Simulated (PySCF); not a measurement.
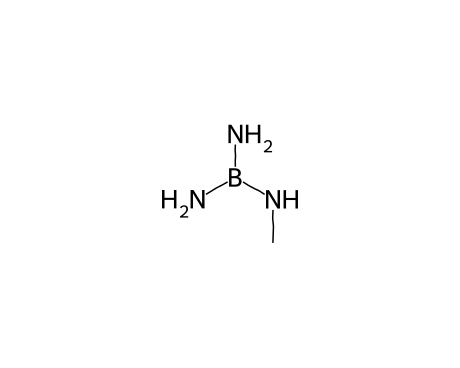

The geometry was computed by an optimisation with GFN2-xTB. No frequency run is at hand to confirm it as a minimum. Method: B3LYP/def2-SVPD, gas phase (PySCF 2.14.0). Excitations: vertical, linear response.

> Give the HOMO energy (Kohn–Sham orbital) at this level.

−5.95 eV.

> Estimate the brightest of the 8 lowest singlets.

6.52 eV.

> What is the mean static polarisability?

53.8 bohr³.

> What is the lowest vertical singlet excitation?

5.06 eV.

The geometry is semi-empirical. Around B such bond lengths and angles can be off by a tenth of an ångström or more and by several degrees, and values that hang on the shape move with them.

Run time: the TDDFT B3LYP/def2-SVPD run behind this (13 atoms in its input) took 28 s (wall time) on one thread of AMD EPYC, with a peak memory of 0.64 GiB. The host was shared with other jobs, which can slow a run.
